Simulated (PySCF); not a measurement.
**C2H5AsO (SMILES O=CC[AsH2]): density, localisation and related maps**

```xyz
9

O    -0.5723   -1.5843   -0.3663
C    -0.9906   -0.4615   -0.3114
C    -0.1890    0.7610    0.0420
As    1.7338    0.5065    0.4287
H    -2.0706   -0.2463   -0.5320
H    -0.2942    1.4945   -0.7765
H    -0.6654    1.2441    0.9133
H     1.9830   -0.4069   -0.7644
H     1.5196   -0.6827    1.3561
```

Geometry: PBE0-D3(BJ)/def2-SVP.

Theory: wB97X-D/def2-SVPD, SCF density, gas phase (PySCF 2.14.0).

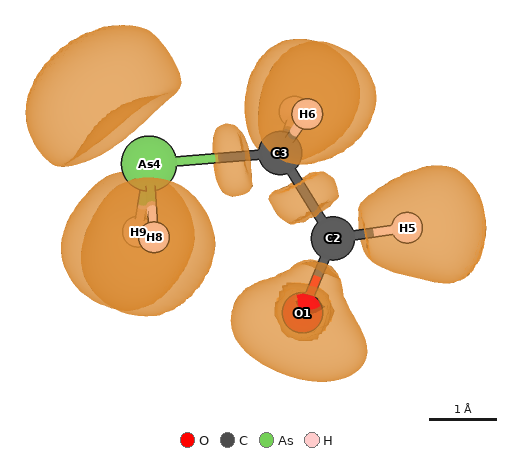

Figure 1. Isosurface of the ELF at 0.75 (orange), seen across its widest extent. Only the valence region is drawn (cores and ρ < 0.01 e/Å³ removed).

**Identify the bonds, lone pairs and shells in this picture.**

At this value the surface marks out one region between bonded As–C atoms (shared pairs), one region between bonded C–C atoms (shared pairs), five regions around hydrogen nuclei, one region on O in which the atom's valence shell and bonds are merged and one lobe on As, pointing away from the bonds (lone pairs). Profiles from the grid: C–O (1.20 Å): the ELF peaks at about 0.90 between the atoms: a short, multiple covalent bond. C–C (1.50 Å): the ELF peaks at about 0.95 between the atoms, as expected for localised, covalent bonding.

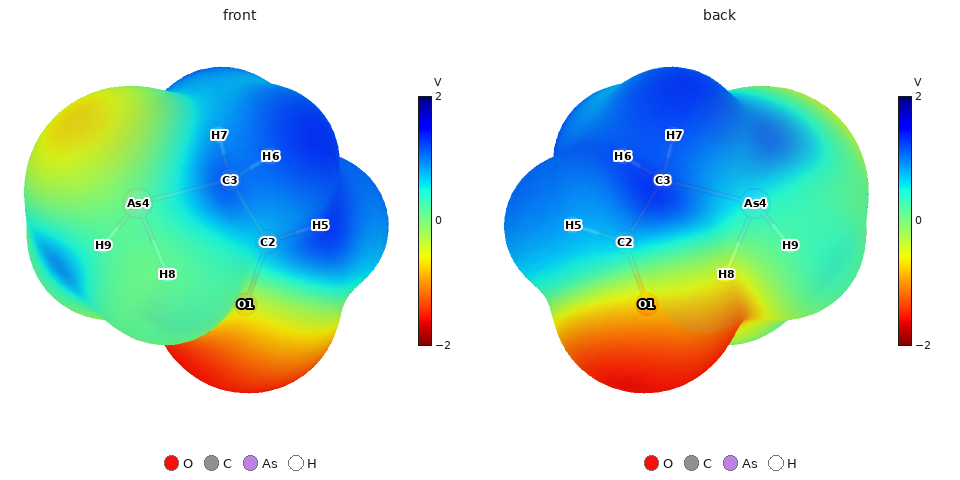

Figure 2. The molecular electrostatic potential painted on the density surface at 0.002 e/bohr³, seen from the front and from behind; the colour scale runs from red (negative) to blue (positive).

**Describe the electrostatic potential map.**

The most negative region (about −1.6 V, or −37 kcal/mol for a unit charge) lies over O1, the most positive (about +1.3 V, or +30 kcal/mol for a unit charge) over C2, H6 and H7. O1 is a likely acceptor of a hydrogen bond.

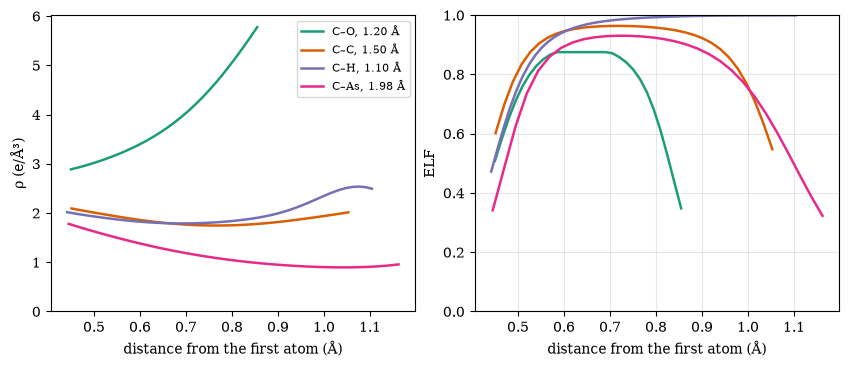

Figure 3. Electron density and electron localisation function along straight lines between neighbouring atoms. The curves leave out the atomic cores.

**What can be read from the curves?**

C–O (1.20 Å): ρ at the midpoint is about 3.4 e/Å³; the ELF peaks at about 0.90 between the atoms; a multiple bond.
C–C (1.50 Å): the density is about 1.7 e/Å³ at the midpoint; the ELF peaks at about 0.95 between the atoms: a shared electron pair.
C–H (1.10 Å): the density is about 1.9 e/Å³ at the midpoint; the ELF climbs to about 1 towards the hydrogen, as it does in any bond to H; an ordinary covalent bond to hydrogen.
C–As (1.98 Å): ρ at the midpoint is about 0.9 e/Å³; the ELF peaks at about 0.95 between the atoms (localised, covalent bonding).

Time and hardware: the TDDFT wB97X-D/def2-SVPD run behind this (9 atoms in its input) took 58 s of wall time on one thread (processor not recorded).
